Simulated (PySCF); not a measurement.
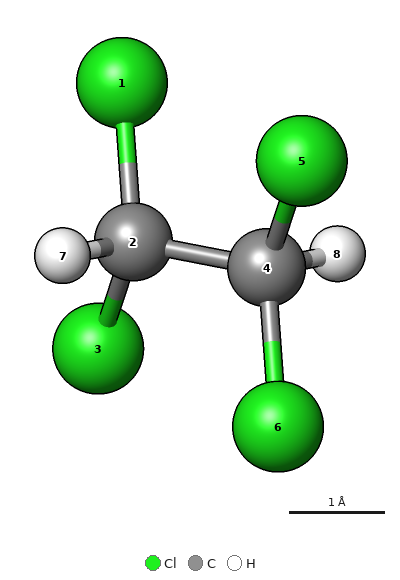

*The structure (ball-and-stick view, seen at a tilt; atoms are numbered from 1 in the order of the input).*

Bond lengths as drawn: C–C 1.53 Å, C–Cl 1.77 Å and C–H 1.10 Å.

**NMR shielding calculation, with input and output: C2H2Cl4**

C2H2Cl4, computed with GIAO B97-2/pcSseg-2 NMR shielding, non-relativistic, gas phase (PySCF 2.14.0).

The geometry comes from this level: PBE0-D3(BJ)/def2-SVP. Figures and captions count atoms from 1; the log counts them from 0 in places.

The input:
```
{"job": {"xc": "B97-2", "basis": "pcSseg-2", "kind": "nmr", "pop": true}, "charge": 0, "multiplicity": 1}
Cl     1.611931     1.420810     0.215674
C      0.745669    -0.078285    -0.158461
Cl     1.423638    -1.425934     0.770355
C     -0.743393     0.080757     0.152292
Cl    -1.421648     1.427880    -0.777013
Cl    -1.609449    -1.418663    -0.221175
H      0.884330    -0.295435    -1.225619
H     -0.882019     0.298281     1.219381
```

The first line tells a small driver script what to run in PySCF; the rest is the geometry in Å.

Run on 1 CPU thread, shared host.

Run as:
```bash
OMP_NUM_THREADS=1 python <driver script> task.json out
```

Output:
```
coarse grid: 9912 points
cycle   1  E = -1918.3747988990  dE =  6.985e-01  |g| = 5.254e-01  |ddm| = 2.136e+00
cycle   2  E = -1918.2168323949  dE =  1.580e-01  |g| = 1.001e+00  |ddm| = 1.103e+00
cycle   3  E = -1918.4429963568  dE = -2.262e-01  |g| = 5.452e-02  |ddm| = 7.469e-01
cycle   4  E = -1918.4435203485  dE = -5.240e-04  |g| = 2.861e-02  |ddm| = 8.834e-02
cycle   5  E = -1918.4436750539  dE = -1.547e-04  |g| = 1.746e-03  |ddm| = 2.989e-02
cycle   6  E = -1918.4436755954  dE = -5.414e-07  |g| = 5.976e-04  |ddm| = 2.269e-03
final grid: 80144 points
cycle   7  E = -1918.4349274497  dE = -7.530e-05  |g| = 1.213e-02  |ddm| = 3.927e-02
cycle   8  E = -1918.4349285606  dE = -1.111e-06  |g| = 8.246e-03  |ddm| = 1.150e-02
cycle   9  E = -1918.4349355981  dE = -7.037e-06  |g| = 3.231e-03  |ddm| = 7.091e-03
cycle  10  E = -1918.4349380800  dE = -2.482e-06  |g| = 3.954e-04  |ddm| = 2.619e-03
cycle  11  E = -1918.4349381148  dE = -3.476e-08  |g| = 3.546e-05  |ddm| = 4.313e-04
cycle  12  E = -1918.4349381150  dE = -2.415e-10  |g| = 1.043e-05  |ddm| = 4.626e-05
```

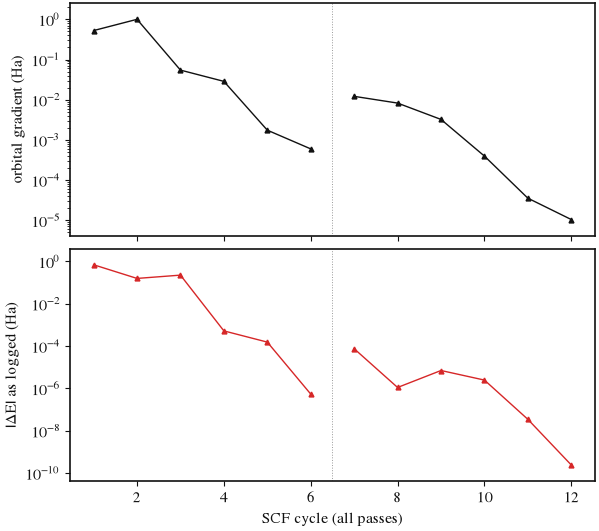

*Convergence of the self-consistent field: orbital gradient and size of the energy change against the SCF cycle. The dotted line marks the change from a coarse to the final integration grid.*

The first 6 cycles use a coarse grid, the final grid takes over at cycle 7, and the field converges after 12 cycles in all.

```
converged SCF energy = -1918.4349381150

GIAO shielding tensors (ppm)
atom      isotropic    diamagn.    paramagn.     s11        s22        s33       span
  0 Cl     664.056    1145.943    -481.887    406.604    586.400    999.163    592.559
  1 C       93.369     240.003    -146.634     50.212    111.530    118.365     68.153
  2 Cl     663.781    1145.948    -482.167    406.006    586.137    999.201    593.195
  3 C       93.369     240.021    -146.652     50.212    111.530    118.364     68.152
  4 Cl     663.890    1145.942    -482.051    406.283    586.126    999.262    592.979
  5 Cl     663.945    1145.948    -482.003    406.319    586.413    999.103    592.783
  6 H       25.713      27.402      -1.689     22.940     25.766     28.433      5.494
  7 H       25.713      27.413      -1.700     22.940     25.766     28.433      5.494
```

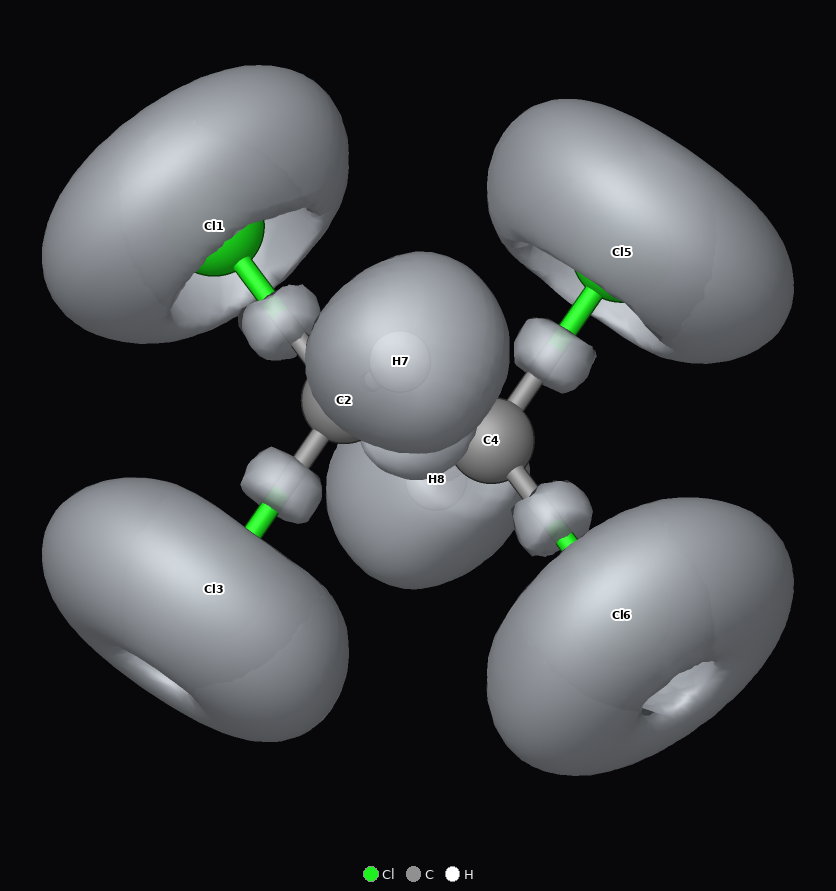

*Isosurface of the ELF at 0.8 (grey), seen at a tilt. Only the valence region is drawn (cores and ρ < 0.01 e/Å³ removed).*

Along the contacts the grid gives the following. C–C (1.53 Å): the ELF peaks at about 0.95 between the atoms (a covalent bond).

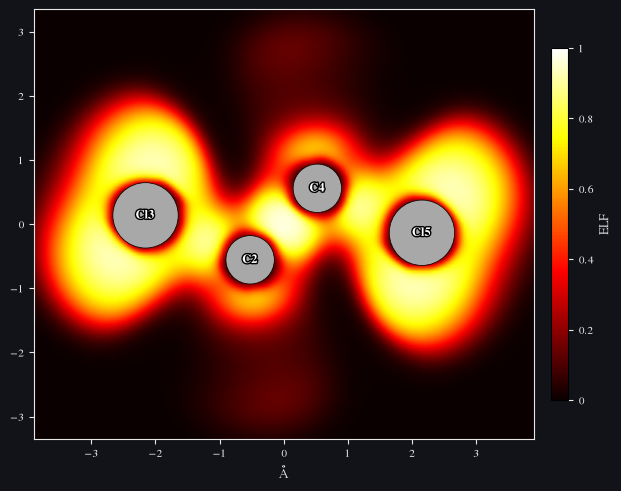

*ELF on the plane of atoms C2, C4 and Cl5. Grey discs, where drawn, cover atomic cores.*

Atoms in the plane: C and Cl. C–Cl (1.77 Å): the ELF peaks at about 0.90 between the atoms, as expected for localised, shared-pair bonding.

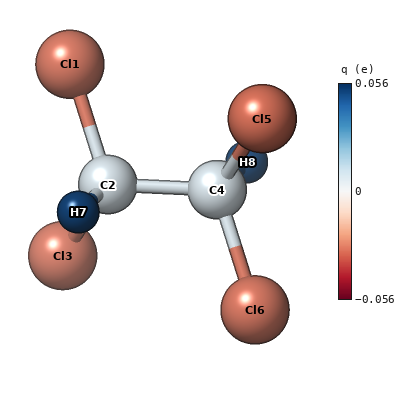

*Hirshfeld charges, as the colour of each atom (ball-and-stick view, seen at a tilt; atoms are numbered from 1 in the order of the input).*

By element: Cl −0.03, C +0.01 and H +0.05 e.

Summary:

- outcome: converged
- total energy: −1918.434938 hartree
- HOMO: −8.44 eV
- LUMO: −0.62 eV
- dipole moment: 0.00 D
- isotropic shielding, Cl: 663.8 to 664.1 ppm
- isotropic shielding, C: 93.4 ppm
- isotropic shielding, H: 25.7 ppm
- wall time: 42 s
- peak memory: 1.1 GiB

Hardware used: one thread of Intel Xeon at 2.6 GHz. The machine was shared with other jobs.
